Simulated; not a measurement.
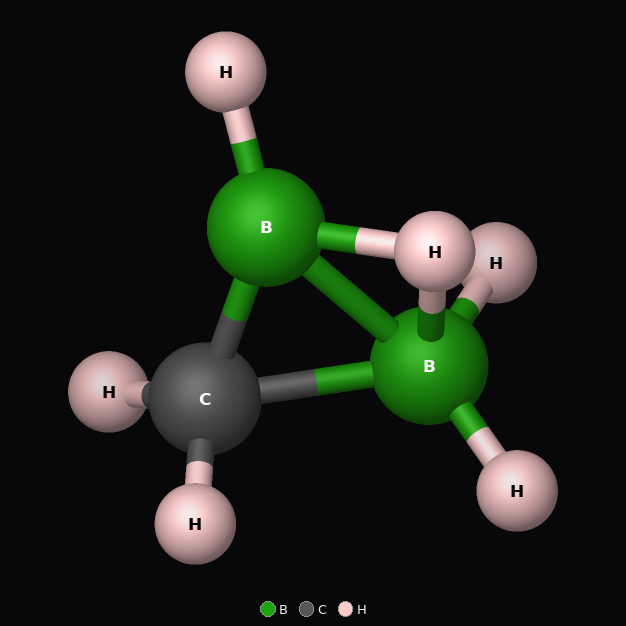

The computed structure is the end point of a PBE0-D4/def2-TZVP optimisation. No frequency run is at hand to confirm it as a minimum. Method: RKS PBE0-D4/def2-TZVPP.

**What is the LUMO energy (Kohn–Sham orbital)?**

−1.83 eV.

**What is the HOMO energy (Kohn–Sham orbital)?**

−8.02 eV.

**Estimate the dispersion correction.**

−9.2 kJ/mol.

Time and hardware: a run of the PBE0-D4/def2-TZVPP calculation behind this (9 atoms in its input) took 5.5 s of wall time on 2 threads of AMD EPYC. The host was shared, so the time is rough. The program was a development build.
